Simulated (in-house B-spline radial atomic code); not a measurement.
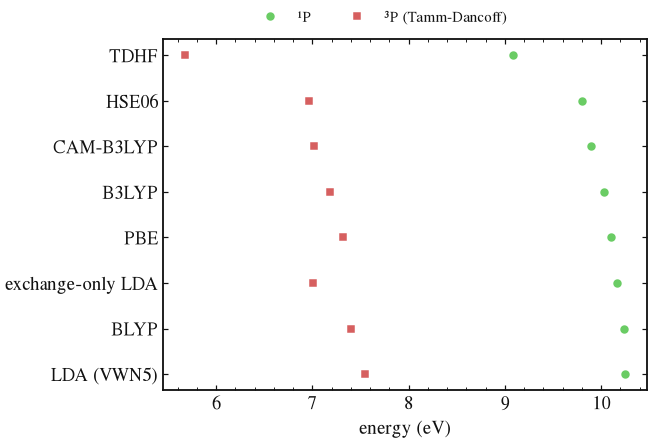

The closed-shell system Bi³⁺, [Xe] 4f14 5d10 6s2. All runs are linear response, non-relativistic, without spin-orbit coupling, computed with an in-house B-spline radial code. The plot shows the lowest ¹P (full response) and ³P (Tamm-Dancoff) excitations, 6s→6p, by B3LYP, BLYP, CAM-B3LYP, HSE06, LDA (VWN5), PBE, TDHF and exchange-only LDA.

How far do the methods spread?

Answer. The ¹P energy runs from 9.08 eV (TDHF) to 10.2 eV (LDA (VWN5)), the ³P energy from 5.68 eV (TDHF) to 7.55 eV (LDA (VWN5)). The gap between the two (full singlet less Tamm-Dancoff triplet) is smallest for LDA (VWN5) (2.69 eV) and largest for TDHF (3.40 eV). Relativity, absent here, matters at this nuclear charge.

Run times: 8 timed runs behind this took 4.4 to 8.1 s of wall time each (median 5.3 s), on one thread of Arm Neoverse N1. The hosts were shared with other jobs, which can slow a run.
